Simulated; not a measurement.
# Calculations on Cl₃₂Li₃₁V

Part 1: Relaxation

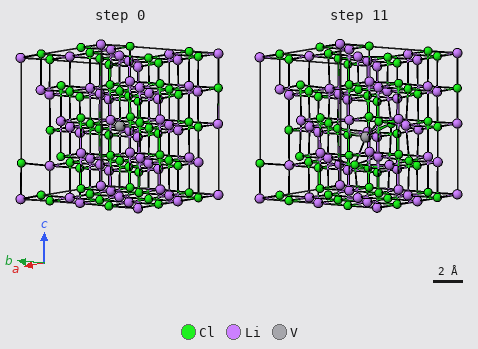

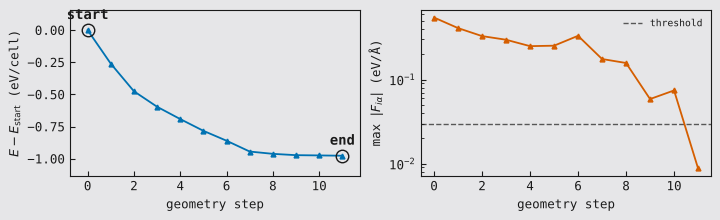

First and last geometry of a relaxation of a defect cell of composition Cl$_{32}$Li$_{31}$V (cell charge −1), with the history of the run. A ball-and-stick model of the cell of the calculation (origin shifted), seen from a free direction.

Method: DFT, PBEsol, PAW, plane waves. Set-up: plane-wave cutoff 420 eV; k-point mesh 1 × 1 × 1; mesh shifted by (0.25, 0.25, 0.25); collinear spin; atoms relaxed in a fixed cell; force threshold 0.03 eV/Å; at most 80 steps.

What do the curves and the structures tell?

Answer. It converged. The atom that moves furthest is the V atom (1.01 Å along [1 −3 −3]). By element the largest moves are V 1.01 Å, Cl 0.47 Å, Li 0.20 Å. The cell stays as it was. Near-neighbour distances that change, for instance: Cl–V 2.516 → 3.419 Å, Cl–V 2.558 → 3.420 Å, Li–V 3.532 → 2.698 Å, Cl–Li 2.498 → 2.975 Å. Bonds break, among them: Cl–V (2.52 → 3.42 Å), Cl–V (2.56 → 3.42 Å). Bond angles that change, for instance: Cl–V–Cl 90.9° → 143.4°, Cl–V–Cl 177.5° → 133.5°, Li–Cl–V 179.6° → 146.2°. Over 11 geometry steps the energy falls by 0.977 eV per cell of the calculation. The largest force component goes from 0.55 to 0.0088 eV/Å. Cost: 11 s on 1 × NVIDIA GB200 with 8 threads of Arm Neoverse-V2, peak memory 1.9 GiB.

Limits of the set-up: the cell is charged, on a uniform background, and energies carry no finite-size correction.

Part 2: Relaxation

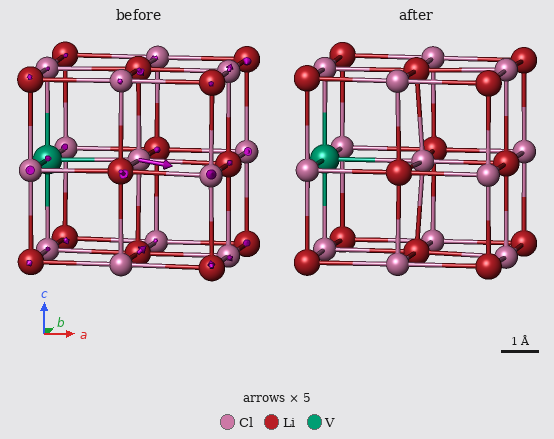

The structure of a defect cell of composition Cl₃₂Li₃₁V before (left) and after (right) a relaxation, at one scale. The purple arrows give the displacements, 5 times their true length.

A ball-and-stick model of the atoms within 5.0 Å of the atom that moves most (axes of the cell of the calculation (origin shifted)), seen slightly off an axis.

These are results of an electronic-structure code, DFT, PBEsol, PAW, plane waves, not measurements. Set-up: plane-wave cutoff 420 eV; k-point mesh 1 × 1 × 1; mesh shifted by (0.25, 0.25, 0.25); collinear spin; atoms relaxed in a fixed cell; force threshold 0.03 eV/Å; at most 80 steps.

Question: Summarise the run.

Answer: The largest move is that of a Cl atom, 0.20 Å roughly along +a. By element the largest moves are Cl 0.20 Å, Li 0.09 Å, V 0.03 Å. The cell doesn't change. Near-neighbour distances that change, for instance: Cl–V 2.546 → 2.740 Å, Cl–Li 2.508 → 2.327 Å, Cl–Li 2.480 → 2.589 Å, Cl–Li 2.613 → 2.515 Å. Bond angles that change, for instance: Li–Cl–Li 179.7° → 171.8°, Li–Cl–V 91.7° → 86.0°, Li–Cl–Li 88.8° → 94.0°. Over 8 geometry steps the energy falls by 0.162 eV per cell of the calculation. The largest force component goes from 0.27 to 0.027 eV/Å. The run took 11 s on 1 × NVIDIA GB200 with 8 threads of Arm Neoverse-V2, peak memory 1.9 GiB.

Part 3: Defect

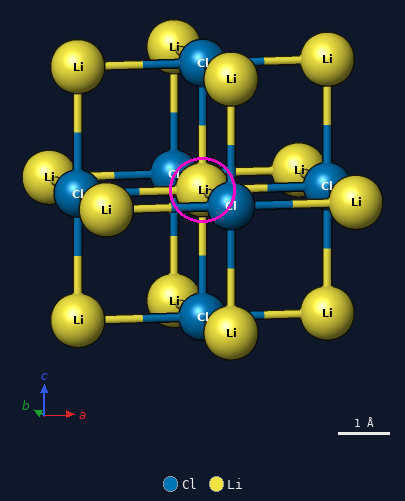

Perfect LiCl. The picture is a ball-and-stick view of the atoms within 3.8 Å of one point, seen slightly off an axis.

The calculation used DFT, PBEsol, PAW, plane waves. (plane-wave cutoff 420 eV; k-point mesh 1 × 1 × 1; mesh shifted by (0.25, 0.25, 0.25); collinear spin) Fermi-Dirac smearing of 0.01 eV. A uniform background neutralises the charged cell. The axes drawn are those of the host's conventional cell.

A lithium atom is replaced by vanadium at the ringed place, in charge state −1. The supercell has 64 sites, and the atoms are relaxed at the host's cell.

Predict the relaxed surroundings of the defect.

Answer. In the host the Li atom has 6 Cl at 2.53 Å; the V atom ends with 3 Cl at 2.34 to 2.68 Å, 1 Li at 2.70 Å. Of the host's atoms, a chlorine atom moves furthest from its site, by 0.44 Å. The V atom itself moves 1.07 Å from where it was put. The cell's net moment is 5.00 μB.

The relaxed defect, seen from the same direction:

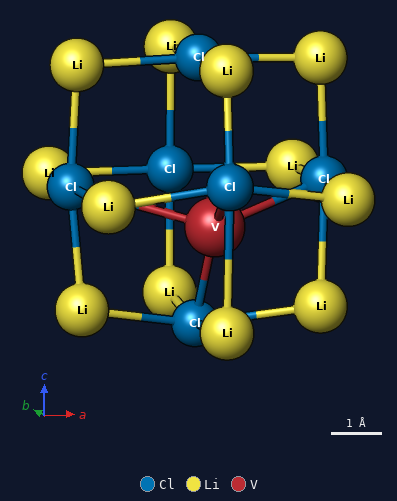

Limits of the set-up: the cell is charged, on a uniform background, and energies carry no finite-size correction.

Part 4: Defect

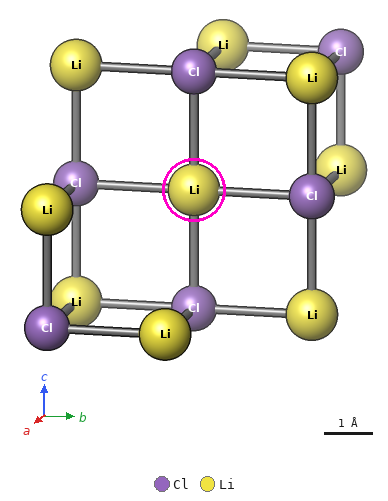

Perfect LiCl. The picture is a ball-and-stick view of the atoms within 4.6 Å of one point, in a slice 4.2 Å thick across the line of sight, seen slightly off an axis.

Method: DFT, PBEsol, PAW, plane waves. Set-up: plane-wave cutoff 420 eV; k-point mesh 1 × 1 × 1; mesh shifted by (0.25, 0.25, 0.25); collinear spin. Fermi-Dirac smearing of 0.01 eV. The axes drawn are those of the host's conventional cell.

A lithium atom is replaced by vanadium at the ringed place, in charge state 0. The supercell has 64 sites, and the atoms are relaxed at the host's cell.

Question: How do the neighbours respond?

Answer: In the host the Li atom has 6 Cl at 2.53 Å; the V atom ends with 6 Cl at 2.49 to 2.74 Å. Of the host's atoms, a chlorine atom moves furthest from its site, by 0.21 Å. The cell's net moment is 4.00 μB.

The relaxed defect, seen from the same direction:

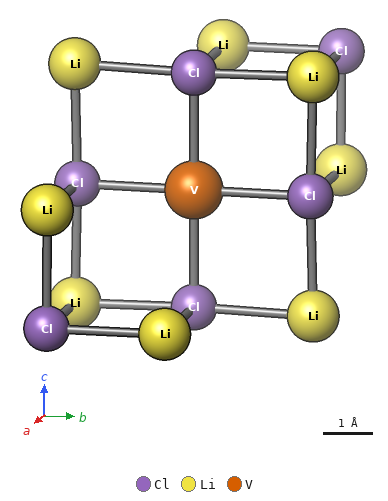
